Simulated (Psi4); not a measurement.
# C2H3I (SMILES C=CI): PBE/def2-QZVP (density fitting, core potential, sweep point 5)

What is the vertical singlet–triplet gap of C2H3I at PBE/def2-QZVP (density fitting, core potential, sweep point 5)? 

The results are computed with Psi4 1.11.

## Step 1: Starting point

C2H3I: 6 atoms, total charge 0, spin state singlet. As SMILES, `C=CI`. Geometry: relaxed at GFN2-xTB.

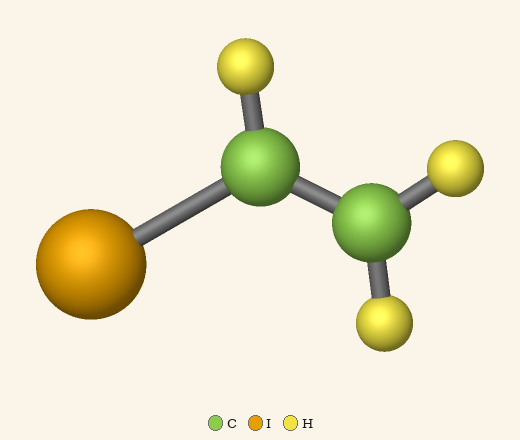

Viewed from a chosen angle; carbon green, iodine amber, hydrogen yellow.

## Step 2: The energy at PBE/def2-QZVP (density fitting, core potential, sweep point 5)

job.dat reads:

```
memory 1.6 GB

molecule m {
  C     -1.17848990     0.14080349    -0.85784117
  C      0.69362397     0.30203493     0.76630284
  I      3.50721830    -2.49082911     1.14702596
  H     -1.41083173    -1.43844063    -2.11894990
  H     -2.57138813     1.62206532    -0.97844350
  H      0.95984859     1.86434710     2.04190577
  units au
  symmetry c1
}

set {
  basis def2-QZVP
  puream true
  scf_type df
  dft_radial_points 99
  dft_spherical_points 590
}

energy("pbe")
```

Run with:

```sh
$ psi4 -i job.dat -o job.out -n 1
```

job.out:

```text
[...]
    !!!  WARNING: ECP capability is in beta. Please check occupations closely.  !!!
[...]
  Running in c1 symmetry.
[...]
  Nuclear repulsion =  104.687587684075496
[...]
  Multiplicity = 1
[...]
  Nalpha       = 20
  Nbeta        = 20
[...]
    Number of basis functions: 286
[...]
   @DF-RKS iter   1:  -374.66707327822076   -1.59015e+00   4.93686e-03 ADIIS/DIIS
[...]
   @DF-RKS iter  10:  -375.61070493891384   -1.66064e-07   9.98039e-07 DIIS
[...]
    Orbital Energies [Eh]
    ---------------------
    Doubly Occupied:
       1A     -9.939018     2A     -9.899806     3A     -6.610193
       4A     -4.678242     5A     -4.666916     6A     -4.666391
       7A     -1.815667     8A     -1.812300     9A     -1.812010
      10A     -1.802676    11A     -1.802670    12A     -0.728368
      13A     -0.637018    14A     -0.524466    15A     -0.432624
      16A     -0.393263    17A     -0.313935    18A     -0.294751
      19A     -0.235898    20A     -0.222992
[...]
  @DF-RKS Final Energy:  -375.61070493891384
   => Energetics <=
    Nuclear Repulsion Energy =            104.6875876840754955
    One-Electron Energy =                -830.0943190895801536
    Two-Electron Energy =                 383.8266611341697399
    DFT Exchange-Correlation Energy =     -34.0306346675789513
    Empirical Dispersion Energy =           0.0000000000000000
    VV10 Nonlocal Energy =                  0.0000000000000000
    Total Energy =                       -375.6107049389138410
[...]
 Multipole Moments:
 ------------------------------------------------------------------------------------
     Multipole            Electronic (a.u.)      Nuclear  (a.u.)        Total (a.u.)
 ------------------------------------------------------------------------------------
 L = 1.  Multiply by 2.5417464519 to convert [e a0] to [Debye]
 Dipole X            :         31.2316094          -31.6073340           -0.3757247
 Dipole Y            :        -22.3415786           22.6586394            0.3170608
 Dipole Z            :         10.1045952          -10.1933912           -0.0887960
 Magnitude           :                                                    0.4995811
[...]
```

Wall time 36 s (1 thread of AMD EPYC 9R14 (Zen 4), shared host); peak memory 1.2 GiB.

## Step 3: The triplet

job.inp reads:

```
memory 1.6 GB

molecule geom {
  0 3
  C     -1.17848990     0.14080349    -0.85784117
  C      0.69362397     0.30203493     0.76630284
  I      3.50721830    -2.49082911     1.14702596
  H     -1.41083173    -1.43844063    -2.11894990
  H     -2.57138813     1.62206532    -0.97844350
  H      0.95984859     1.86434710     2.04190577
  units bohr
  symmetry c1
}

set basis def2-QZVP
set reference uks
set puream true
set scf_type df
set dft_radial_points 99
set dft_spherical_points 590
set maxiter 150

energy_value, wavefunction = energy("pbe", return_wfn=True)
```

Run with:

```sh
$ psi4 -i job.inp -o job.out -n 1
```

job.out:

```text
[...]
    !!!  WARNING: ECP capability is in beta. Please check occupations closely.  !!!
[...]
  Running in c1 symmetry.
[...]
  Nuclear repulsion =  104.687587684075496
[...]
  Multiplicity = 3
[...]
  Nalpha       = 21
  Nbeta        = 19
[...]
    Number of basis functions: 286
[...]
   @DF-UKS iter   1:  -374.37707387318000   -1.30015e+00   5.09621e-03 DIIS/ADIIS
[...]
   @DF-UKS iter  17:  -375.45874074900792   -7.14818e-08   9.13182e-07 DIIS
[...]
   @S^2 Observed:                2.003591627E+00
[...]
    Orbital Energies [Eh]
    ---------------------
    Alpha Occupied:
       1A     -9.924419     2A     -9.903298     3A     -6.628871
       4A     -4.696367     5A     -4.689281     6A     -4.682122
       7A     -1.835530     8A     -1.834290     9A     -1.828543
      10A     -1.822574    11A     -1.821676    12A     -0.740585
      13A     -0.659023    14A     -0.531749    15A     -0.440722
      16A     -0.400851    17A     -0.319221    18A     -0.318629
      19A     -0.261332    20A     -0.251300    21A     -0.076343
    Alpha Virtual:
      22A     -0.069573    23A      0.006988    24A      0.028427
      25A      0.042992    26A      0.086915    27A      0.087410
[...]
  @DF-UKS Final Energy:  -375.45874074900792
   => Energetics <=
    Nuclear Repulsion Energy =            104.6875876840754955
    One-Electron Energy =                -829.5503204076433121
    Two-Electron Energy =                 383.4512761203241666
    DFT Exchange-Correlation Energy =     -34.0472841457643014
    Empirical Dispersion Energy =           0.0000000000000000
    VV10 Nonlocal Energy =                  0.0000000000000000
    Total Energy =                       -375.4587407490079158
[...]
 Multipole Moments:
 ------------------------------------------------------------------------------------
     Multipole            Electronic (a.u.)      Nuclear  (a.u.)        Total (a.u.)
 ------------------------------------------------------------------------------------
 L = 1.  Multiply by 2.5417464519 to convert [e a0] to [Debye]
 Dipole X            :         30.8792084          -31.6073340           -0.7281257
 Dipole Y            :        -22.0841879           22.6586394            0.5744515
 Dipole Z            :          9.9907786          -10.1933912           -0.2026127
 Magnitude           :                                                    0.9493226
[...]
```

Run time: 95 s. Hardware: 1 thread of AMD EPYC 9R14 (Zen 4), shared host; peak memory 1.2 GiB.

## Step 4: Outcome

Level: PBE/def2-QZVP (density fitting, core potential, sweep point 5).

| quantity | value |
| --- | --- |
| singlet: total energy | -375.61070 Eh |
| singlet: dipole moment | 1.27 D |
| singlet: HOMO energy | -6.07 eV |
| singlet: LUMO energy | -1.74 eV |
| singlet: HOMO–LUMO gap | 4.33 eV |
| triplet: total energy | -375.45874 Eh |
| triplet: dipole moment | 2.41 D |
| triplet: HOMO energy (highest over α and β) | -2.08 eV |
| triplet: ⟨S²⟩ | 2.004 |
| vertical energy of the triplet above the singlet | 4.135 eV |

In words: At this shape the triplet lies 4.14 eV (95 kcal/mol) above the singlet.
